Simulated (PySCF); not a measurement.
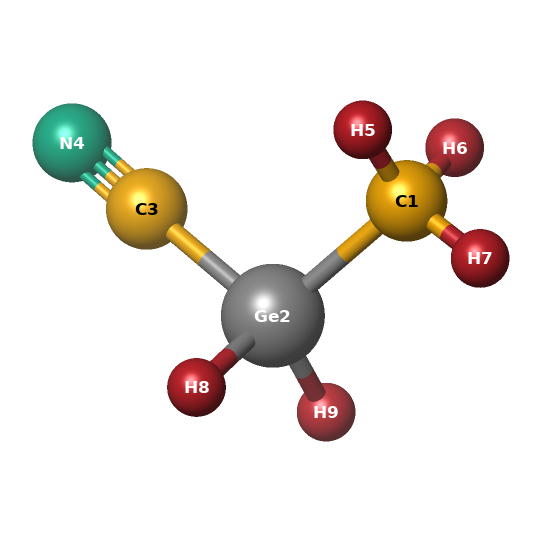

The geometry was computed by an optimisation with PBE0-D3(BJ)/def2-SVP. No frequency run is at hand to confirm it as a minimum. Method: delta-SCF UKS PBE, pcX-2 on the ionised atom, pcseg-1 elsewhere, spin-free X2C (PySCF 2.14.0).

Give the core-electron binding energies (to vacuum) of C1 1s, C3 1s, N4 1s.

| atom | level | binding energy (eV) |
| --- | --- | --- |
| C1 | 1s | 290.2 |
| C3 | 1s | 290.8 |
| N4 | 1s | 404.2 |

Time and hardware: the PySCF run behind this (9 atoms in its input) needed 8.4 s of wall time on one thread of Arm Neoverse V1, with a peak memory of 0.48 GiB. The host was shared, so the time is rough.
